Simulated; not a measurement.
For Lr in [Rn] 5f14 7s2 7p1, the spin moment of the 7p shell is fixed at a series of values. Theory: scalar-relativistic Kohn-Sham, PBE, spin-polarised, spherical densities, point nucleus (computed with the in-house radial solver). Wanted, and plotted below: the energy and the exchange splitting.

The energy falls with the moment, to −0.136 eV at M = 1 μB, the largest moment run; with one electron or hole in the shell the exact energy would hardly depend on M, so most of the fall is the functional's fractional-spin error. A fit E = −I M²/4 gives an exchange integral I of about 0.54 eV, and the exchange splitting grows nearly in proportion to M, to 0.575 eV (0.58 eV per μB).

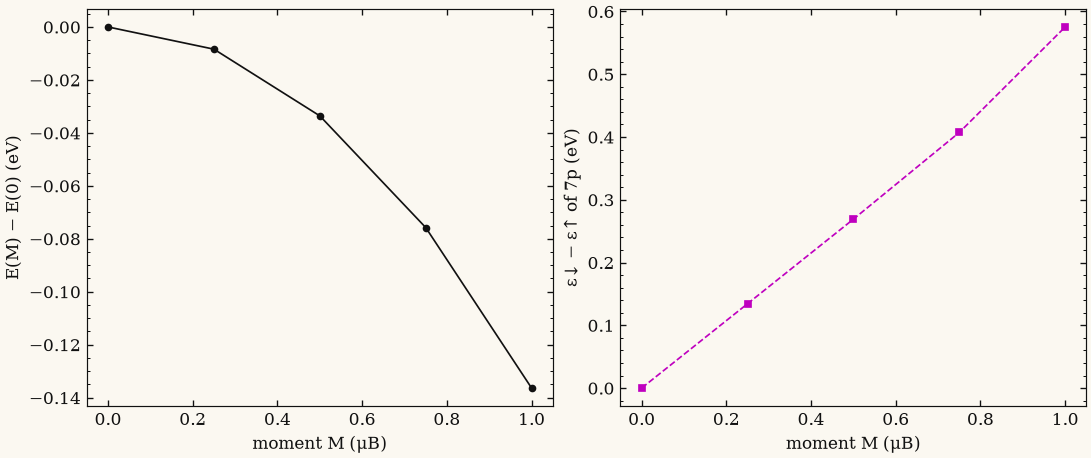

Timing: 5 timed runs behind this took 0.53 to 0.54 s of wall time each (median 0.54 s), on one thread (processor not recorded).
